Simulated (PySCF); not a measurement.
Spin–spin coupling calculation of C₂H₆OSSi₂

C₂H₆OSSi₂, computed with B3LYP/cc-pVTZ indirect spin-spin coupling, non-relativistic, gas phase (PySCF 2.14.0).

The geometry comes from this level: PBE0-D3(BJ)/def2-SVP.

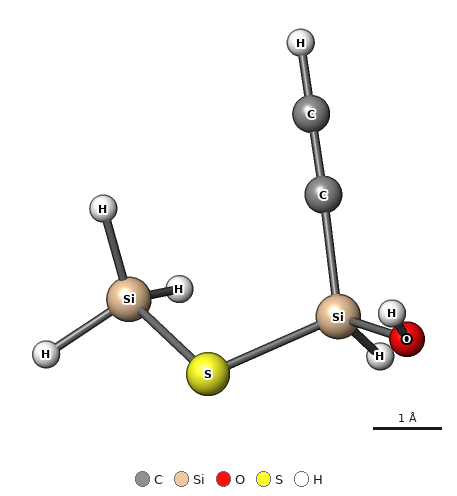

*The structure as given in the input (ball-and-stick view, seen at a tilt).*

Input file:
```
{"job": {"kind": "j", "xc": "B3LYP", "basis": "cc-pVTZ"}, "charge": 0, "multiplicity": 1}
C     -0.728994     2.281807    -0.077625
C     -0.934506     1.082215    -0.038280
Si    -1.195138    -0.734416    -0.009241
O     -2.414191    -1.193286    -1.026699
S      0.635493    -1.672673    -0.625430
Si     2.037049    -0.429765     0.440714
H     -0.551402     3.342703    -0.106294
H     -1.605161    -1.161508     1.347740
H     -2.337936    -0.920807    -1.946630
H      3.282182    -1.241465     0.552526
H      1.517700    -0.109174     1.803389
H      2.325923     0.835291    -0.292377
```

The first line tells a small driver script what to run in PySCF; the rest is the geometry in Å.

Machine: 1 CPU thread, shared host.

Command:
```bash
OMP_NUM_THREADS=1 python <driver script> task.json out
```

Output:
```
coarse grid: 11856 points
cycle   1  E = -1132.2731060394  dE =  4.939e-01  |g| = 8.720e-01  |ddm| = 6.860e+00
cycle   2  E = -1132.0157511212  dE =  2.574e-01  |g| = 1.445e+00  |ddm| = 2.718e+00
cycle   3  E = -1132.4085863070  dE = -3.928e-01  |g| = 1.816e-01  |ddm| = 1.749e+00
cycle   4  E = -1132.4153771734  dE = -6.791e-03  |g| = 5.961e-02  |ddm| = 3.359e-01
cycle   5  E = -1132.4159042703  dE = -5.271e-04  |g| = 3.938e-02  |ddm| = 1.164e-01
cycle   6  E = -1132.4162834719  dE = -3.792e-04  |g| = 8.838e-03  |ddm| = 5.310e-02
cycle   7  E = -1132.4163020777  dE = -1.861e-05  |g| = 1.953e-03  |ddm| = 1.282e-02
cycle   8  E = -1132.4163031856  dE = -1.108e-06  |g| = 5.063e-04  |ddm| = 3.594e-03
final grid: 101456 points
cycle   9  E = -1132.4216785649  dE = -3.001e-05  |g| = 3.193e-03  |ddm| = 7.655e-02
cycle  10  E = -1132.4216776042  dE =  9.606e-07  |g| = 3.524e-03  |ddm| = 1.245e-02
cycle  11  E = -1132.4216811420  dE = -3.538e-06  |g| = 4.096e-04  |ddm| = 6.680e-03
cycle  12  E = -1132.4216811869  dE = -4.482e-08  |g| = 1.818e-04  |ddm| = 9.393e-04
cycle  13  E = -1132.4216811945  dE = -7.656e-09  |g| = 7.578e-05  |ddm| = 3.280e-04
cycle  14  E = -1132.4216811955  dE = -1.022e-09  |g| = 3.597e-05  |ddm| = 1.209e-04
cycle  15  E = -1132.4216811959  dE = -3.160e-10  |g| = 9.386e-06  |ddm| = 5.095e-05
```

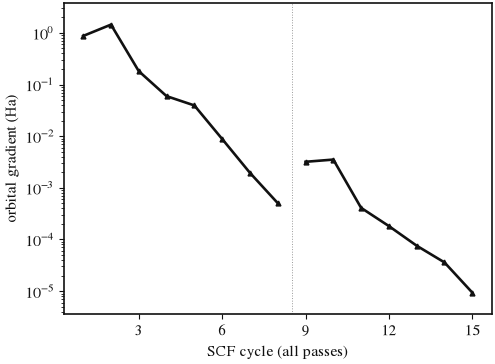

*Convergence of the self-consistent field: orbital gradient against the SCF cycle. The dotted line marks the change from a coarse to the final integration grid.*

The first 8 cycles use a coarse grid, the final grid takes over at cycle 9, and the field converges after 15 cycles in all.

```
converged SCF energy = -1132.4216811959

Indirect spin-spin couplings (Hz)
  i      j    bonds     total        FC       PSO       DSO        SD
  0 C    1 C    1    246.132   239.379     6.670     0.083         -
  0 C    2 Si   2    -17.348   -15.306    -1.406     0.056    -0.691
  0 C    3 O    3      0.024    -0.021     0.010     0.036         -
  0 C    4 S    3     -0.014     0.148    -0.150    -0.013         -
  0 C    5 Si   4     -0.180    -0.225     0.043    -0.003     0.005
  0 C    6 H    1    244.839   245.648    -1.192     0.383         -
  0 C    7 H    3      4.646     4.448     0.489    -0.291         -
  0 C    9 H    5      0.366     0.527     0.082    -0.243         -
  0 C   11 H    5      0.489     0.488    -0.203     0.204         -
  1 C    2 Si   1    -94.934   -96.337     2.107    -0.142    -0.563
  1 C    3 O    2      0.595     0.414     0.170     0.011         -
  1 C    4 S    2      0.141     0.174    -0.036     0.003         -
  1 C    5 Si   3     -1.954    -1.933     0.000    -0.040     0.018
  1 C    6 H    2     45.696    41.484     5.304    -1.092         -
  1 C    7 H    2     21.050    21.234    -0.101    -0.083         -
  1 C    8 H    3     -0.234    -0.284     0.030     0.020         -
  1 C    9 H    4     -0.412    -0.238     0.086    -0.259         -
  1 C   10 H    4      0.412     0.265    -0.112     0.259         -
  2 Si   3 O    1    -28.739   -21.943    -7.279     0.051     0.433
  2 Si   4 S    1     22.040    19.393     3.841    -0.024    -1.170
  2 Si   5 Si   2     -2.051    -2.151     0.092     0.010    -0.002
  2 Si   6 H    3     -4.581    -4.453    -0.320     0.237    -0.045
  2 Si   7 H    1   -236.230  -236.725     1.103    -0.438    -0.170
  2 Si   8 H    2      4.481     3.366     0.721     0.426    -0.033
  2 Si   9 H    3    -10.264   -10.432    -0.069     0.238    -0.002
  2 Si  10 H    3     -5.849    -5.799     0.081    -0.148     0.018
  2 Si  11 H    3      0.125     0.024     0.029     0.037     0.034
  3 O    5 Si   3      0.148     0.256    -0.036    -0.033    -0.039
  3 O    6 H    4      0.312     0.238    -0.064     0.138         -
  3 O    7 H    2    -20.290   -20.422     0.012     0.120         -
  3 O    8 H    1    -66.035   -52.881   -12.720    -0.434         -
  3 O    9 H    4     -0.383    -0.495    -0.051     0.162         -
  3 O   10 H    4      0.246     0.116    -0.015     0.145         -
  4 S    5 Si   1     21.706    20.365     2.894    -0.016    -1.538
  4 S    7 H    2      5.202     5.444    -0.190    -0.052         -
  4 S    8 H    3     -0.349    -0.452     0.122    -0.019         -
  4 S    9 H    2      9.370     9.375     0.032    -0.036         -
  4 S   10 H    2      0.671     0.693     0.029    -0.051         -
  4 S   11 H    2      2.345     2.359     0.041    -0.054         -
  5 Si   6 H    5      0.341     0.312    -0.058     0.064     0.023
  5 Si   7 H    3      0.247     0.133     0.029     0.042     0.042
  5 Si   8 H    4      0.280     0.150    -0.073     0.187     0.017
  5 Si   9 H    1   -172.089  -172.590     0.722    -0.208    -0.013
  5 Si  10 H    1   -174.920  -175.398     0.734    -0.242    -0.014
  5 Si  11 H    1   -184.290  -184.816     0.808    -0.228    -0.054
  6 H    7 H    4     -0.816    -0.575     0.860    -1.101         -
  6 H    9 H    6     -0.616    -0.226     0.453    -0.844         -
  6 H   11 H    6      0.276     0.009    -0.040     0.307         -
  7 H    8 H    3      8.873    10.009     2.483    -3.619         -
  7 H    9 H    4     -0.614    -0.110     0.357    -0.862         -
  7 H   10 H    4      0.755     0.223    -0.466     0.997         -
  7 H   11 H    4     -0.655    -0.110     0.436    -0.980         -
  8 H    9 H    5     -0.675    -0.156     0.503    -1.022         -
  8 H   10 H    5     -0.455     0.020     0.665    -1.139         -
  8 H   11 H    5     -0.151     0.041     0.208    -0.401         -
  9 H   10 H    2      5.310     6.352     0.778    -1.819         -
  9 H   11 H    2     10.710    11.768     0.796    -1.854         -
 10 H   11 H    2     10.884    11.883     0.702    -1.701         -
```

Summary:

| quantity | value |
| --- | --- |
| outcome | converged |
| total energy | −1132.421681 hartree |
| HOMO | −7.27 eV |
| LUMO | −0.95 eV |
| dipole moment | 2.13 D |
| wall time | 75 s |
| peak memory | 1.1 GiB |

Hardware used: one thread of Arm Neoverse V2. The machine was shared with other jobs.
